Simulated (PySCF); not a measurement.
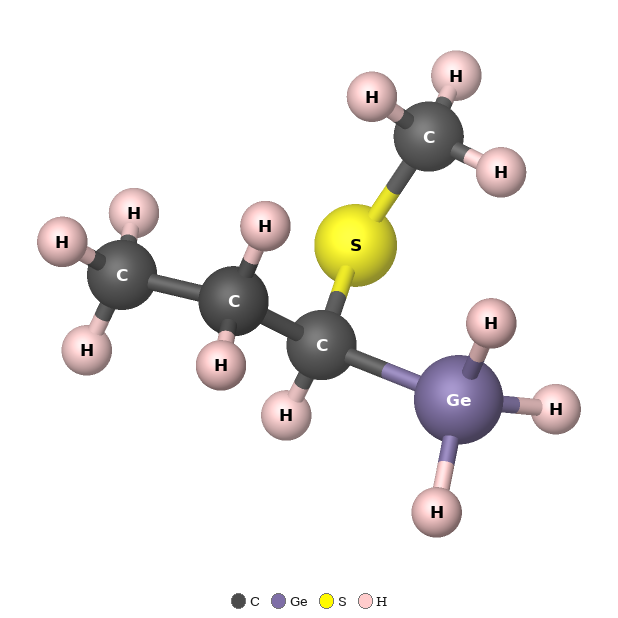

The geometry was computed by an optimisation with GFN2-xTB. No frequency run is at hand to confirm it as a minimum. Level of theory: B3LYP/def2-SVPD, gas phase (PySCF 2.14.0). Excitations: vertical, linear response.

Predict the main results.

The species is C₄H₁₂GeS (`CC[C@H]([GeH3])SC`).
- dipole moment: 1.30 D
- HOMO energy (Kohn–Sham orbital): −6.01 eV
- LUMO energy (Kohn–Sham orbital): 0.03 eV
- HOMO–LUMO gap: 6.04 eV
- mean static polarisability: 102.0 bohr³
- lowest vertical singlet excitation: 5.07 eV
- its oscillator strength: 0.017
- brightest of the 8 lowest singlets: 5.83 eV
- its oscillator strength: 0.04

The geometry is semi-empirical. Around Ge such bond lengths and angles can be off by a tenth of an ångström or more and by several degrees, and values that hang on the shape move with them.

Cost: the TDDFT B3LYP/def2-SVPD run behind this (18 atoms in its input) needed 87 s of wall time on one thread of Arm Neoverse N1, with a peak memory of 0.91 GiB. The host was shared with other jobs.
